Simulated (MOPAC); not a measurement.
**C2H6FInS: geometry relaxation**

System: C2H6FInS, SMILES FC[CH2][InH][SH].
Method: PM3, closed shell, COSMO solvent thf (MOPAC 23.2.5).

The run did not end well. The atoms were displaced at random from an optimised geometry.

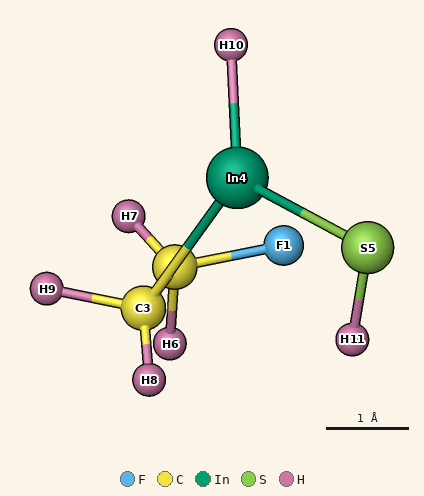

The input geometry (ball-and-stick view, seen at a tilt; atoms are numbered from 1 in the order of the input). Sticks mark near contacts.

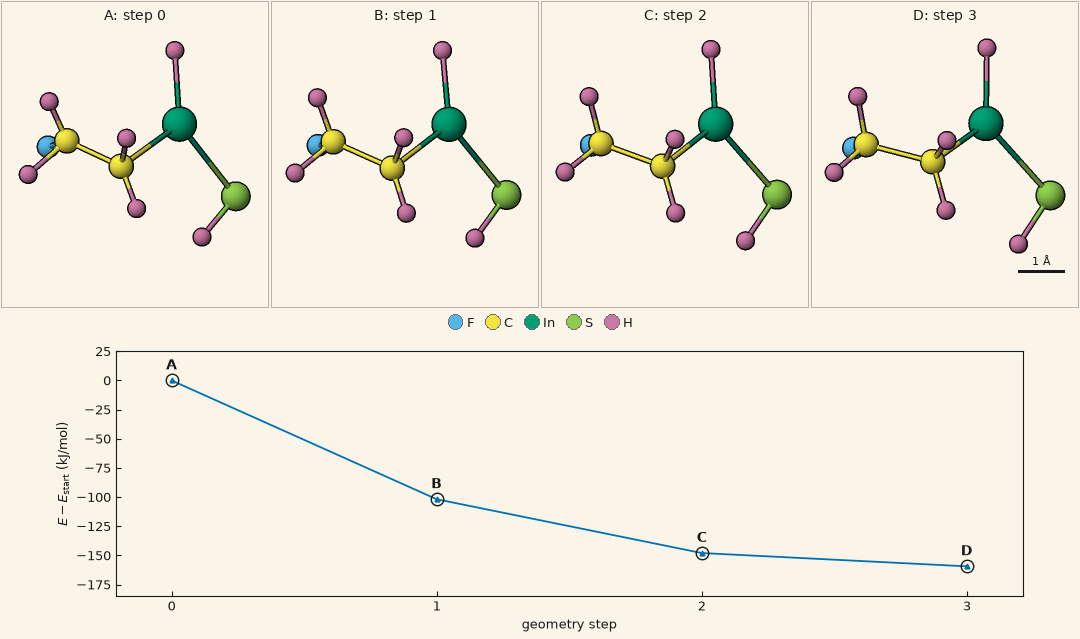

Frames of the relaxation (ball-and-stick view, seen at a tilt) above the curves, on which the letters mark them (steps are counted from 0).

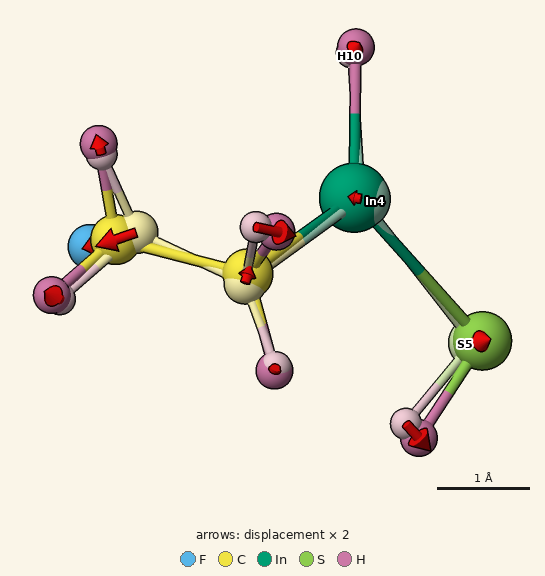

Start (faint) and end (solid) with the displacements as red arrows, magnified 2 times (ball-and-stick view, seen at a tilt). The two geometries are laid on each other by the best rigid fit. The relaxation stopped without meeting its thresholds, so the last structure isn't shown to be converged. The largest move after the best rigid fit is that of H9, 0.29 Å. Largest moves by element: H 0.29 Å, C 0.25 Å, S 0.16 Å, F 0.10 Å, In 0.08 Å. Among the contacts that change: C2–C3 1.381 → 1.553 Å, C3–H9 1.217 → 1.064 Å, C2–H7 1.011 → 1.140 Å, C2–H6 1.201 → 1.083 Å. Among the angles that change: C3–C2–H7 123.8° → 106.6°, F1–C2–H6 94.5° → 109.8°, C2–C3–H8 136.0° → 121.0°. Over 3 geometry steps the energy falls by 159.3 kJ/mol. (Atoms are counted from 1 in the order of the input.)

These pictures come from the run below.

## The input (run.mop)
```
PM3 PRECISE DISP ITRY=61 CYCLES=4 EPS=7.43 AUX(PRECISION=9) THREADS=1
C2H6FInS charge 0
FC[CH2][InH][SH]
F     0.000000  0    0.000000  0    0.000000  0   0   0   0
C     1.392222  1    0.000000  0    0.000000  0   1   0   0
C     1.381421  1  120.818730  1    0.000000  0   2   1   0
In    2.334537  1   94.560460  1   50.400030  1   3   2   1
S     2.415828  1  115.663840  1 -123.268120  1   4   3   2
H     1.200961  1  104.279160  1  154.699240  1   2   3   4
H     1.011361  1   96.670430  1  109.197790  1   2   6   1
H     1.002098  1  136.026550  1  139.908240  1   3   2   7
H     1.216537  1  105.734090  1  120.869860  1   3   8   2
H     1.671863  1  122.983210  1 -170.462420  1   4   3   8
H     1.306366  1   84.101370  1 -158.842210  1   5   4  10
```

Launched with:
```bash
mopac run.mop
```

## Output
```
MOPAC v23.2.5
PM3 CALCULATION RESULTS

 *  PM3        - The PM3 Hamiltonian to be used
 *  EPS=7.43   - USE COSMO IMPLICIT SOLVATION MODEL
 *  PRECISE    - TIGHTER CRITERIA TO BE USED
 *  THREADS=1  - MULTI-THREADING NOT USED
 *  CYCLES=    - DO A MAXIMUM OF 4 STEPS
 *  ITRY=      - DO A MAXIMUM OF    61 ITERATIONS FOR SCF
 *  AUX        - OUTPUT AUXILIARY INFORMATION
 *  DISP       - PRINT DISPERSION AND HYDROGEN BOND ENERGIES
PM3 PRECISE DISP ITRY=61 CYCLES=4 EPS=7.43 AUX(PRECISION=9) THREADS=1
 C2H6FInS charge 0
 FC[CH2][InH][SH]
  ATOM    CHEMICAL      BOND LENGTH      BOND ANGLE     TWIST ANGLE
 NUMBER    SYMBOL       (ANGSTROMS)      (DEGREES)       (DEGREES)
   (I)                     NA:I           NB:NA:I       NC:NB:NA:I       NA    NB    NC
     1       F          0.00000000       0.0000000       0.0000000        0     0     0
     2       C          1.39222200  *    0.0000000       0.0000000        1     0     0
     3       C          1.38142100  *  120.8187300  *    0.0000000        2     1     0
     4      In          2.33453700  *   94.5604600  *   50.4000300  *     3     2     1
     5       S          2.41582800  *  115.6638400  * -123.2681200  *     4     3     2
     6       H          1.20096100  *  104.2791600  *  154.6992400  *     2     3     4
     7       H          1.01136100  *   96.6704300  *  109.1977900  *     2     6     1
     8       H          1.00209800  *  136.0265500  *  139.9082400  *     3     2     7
     9       H          1.21653700  *  105.7340900  *  120.8698600  *     3     8     2
    10       H          1.67186300  *  122.9832100  * -170.4624200  *     4     3     8
    11       H          1.30636600  *   84.1013700  * -158.8422100  *     5     4    10

          CARTESIAN COORDINATES

    NO.       ATOM           X           Y           Z

     1         F          0.0000      0.0000      0.0000
     2         C          1.3922      0.0000      0.0000
     3         C          2.1000      1.1864      0.0000
     4        In          0.9211      2.1057      1.7931
     5         S         -0.1499      4.2280      1.3630
     6         H          1.4873     -0.4017     -1.1278
     7         H          1.7122     -0.8456      0.4532
     8         H          2.2919      1.9116     -0.6644
     9         H          3.1850      0.7484      0.3330
    10         H          0.6189      1.2688      3.2085
    11         H          0.1262      3.9615      0.1143

           Empirical Formula: C2 H6 F In S  =    11 atoms

      MOLECULAR POINT GROUP   :   C1

      RHF CALCULATION, NO. OF DOUBLY OCCUPIED LEVELS = 15

          Geometry optimization using EF

          DIAGONAL MATRIX USED AS START HESSIAN

 CYCLE:     1 TIME:   0.012 TIME LEFT:  2.00D  GRAD.:   204.777 HEAT: -7.378625
 CYCLE:     2 TIME:   0.008 TIME LEFT:  2.00D  GRAD.:    82.115 HEAT: -31.71224
 CYCLE:     3 TIME:   0.008 TIME LEFT:  2.00D  GRAD.:    61.070 HEAT: -42.73402
 CYCLE:     4 TIME:   0.008 TIME LEFT:  2.00D  GRAD.:    88.142 HEAT: -45.45915

          EXCESS NUMBER OF OPTIMIZATION CYCLES

          CURRENT VALUE OF GRADIENT NORM =   33.802878

          CURRENT VALUE OF GEOMETRY

 PM3 PRECISE DISP ITRY=61 CYCLES=4 EPS=7.43 AUX(PRECISION=9) THREADS=1
 C2H6FInS charge 0
 FC[CH2][InH][SH]
  F     0.00000000 +0    0.0000000 +0    0.0000000 +0     0     0     0
  C     1.36691405 +1    0.0000000 +0    0.0000000 +0     1     0     0
  C     1.52948812 +1  113.2831302 +1    0.0000000 +0     2     1     0
 In     2.21795247 +1  100.6376769 +1   37.3430640 +1     3     2     1
  S     2.43585070 +1  116.6716867 +1 -122.0512596 +1     4     3     2
  H     1.09553446 +1  110.0027942 +1  160.8343544 +1     2     3     4
  H     1.12555599 +1  104.2820524 +1  116.8042764 +1     2     6     1
  H     1.10804541 +1  120.0865638 +1  151.3129195 +1     3     2     7
  H     1.08865973 +1  102.3267569 +1  125.7603389 +1     3     8     2
  H     1.68835550 +1  122.2236797 +1 -168.9796531 +1     4     3     8
  H     1.33592119 +1   94.1757916 +1 -164.7011582 +1     5     4    10

 *                                                                            *
 *     Error and normal termination messages reported in this calculation     *
 *                                                                            *
 * EXCESS NUMBER OF OPTIMIZATION CYCLES                                       *
 * JOB ENDED NORMALLY                                                         *
 *                                                                            *

 TOTAL JOB TIME:             0.05 SECONDS

 == MOPAC DONE ==
```

## Trajectory as extended XYZ (Å, eV, eV/Å), 4 frames, from step=0 to step=3
```
11
Properties=species:S:1:pos:R:3 step=0 energy=-0.31997
F     0.0000    0.0000    0.0000
C     1.3922    0.0000    0.0000
C     2.1000    1.1864    0.0000
In    0.9211    2.1057    1.7931
S    -0.1499    4.2280    1.3630
H     1.4873   -0.4017   -1.1278
H     1.7122   -0.8456    0.4532
H     2.2919    1.9116   -0.6644
H     3.1850    0.7484    0.3330
H     0.6189    1.2688    3.2085
H     0.1262    3.9615    0.1143
11
Properties=species:S:1:pos:R:3 step=1 energy=-1.37517
F     0.0000    0.0000    0.0000
C     1.3793    0.0000    0.0000
C     2.0883    1.3009    0.0000
In    0.7925    2.2329    1.6776
S    -0.3271    4.3024    1.1083
H     1.6009   -0.4807   -1.0520
H     1.6882   -0.8174    0.6338
H     2.3708    1.9837   -0.7715
H     3.0904    1.0283    0.5433
H     0.4316    1.4251    3.1009
H     0.0340    4.0459   -0.1285
11
Properties=species:S:1:pos:R:3 step=2 energy=-1.85312
F     0.0000    0.0000    0.0000
C     1.3596    0.0000    0.0000
C     2.0140    1.3597    0.0000
In    0.5188    2.3074    1.4263
S    -0.6107    4.2952    0.6059
H     1.7330   -0.5511   -0.9120
H     1.7079   -0.6733    0.8219
H     2.2991    1.9729   -0.8667
H     2.9649    1.2649    0.5666
H     0.1666    1.6473    2.9325
H    -0.2390    3.9766   -0.6252
11
Properties=species:S:1:pos:R:3 step=3 energy=-1.97130
F     0.0000    0.0000    0.0000
C     1.3659    0.0000    0.0000
C     2.0302    1.4035    0.0000
In    0.6390    2.5566    1.3151
S    -0.3536    4.5604    0.3442
H     1.7328   -0.5775   -0.8394
H     1.7783   -0.5550    0.9061
H     2.2038    1.9584   -0.9531
H     3.0053    1.3998    0.4262
H     0.3951    2.1515    2.9358
H    -0.1598    4.1474   -0.9122
```

## What the run reported

| quantity | value |
| --- | --- |
| outcome | not converged |
| basis functions | 26 |
| hardware | 1 thread of Arm Neoverse N1, 54 GiB of memory available, shared host |
| peak memory | 0.12 GiB |

## Diagnosis

Some settings of this run were drawn to be unusual or wrong. The run did not converge. Its last values are not results. Notes on the run: EXCESS NUMBER OF OPTIMIZATION CYCLES.
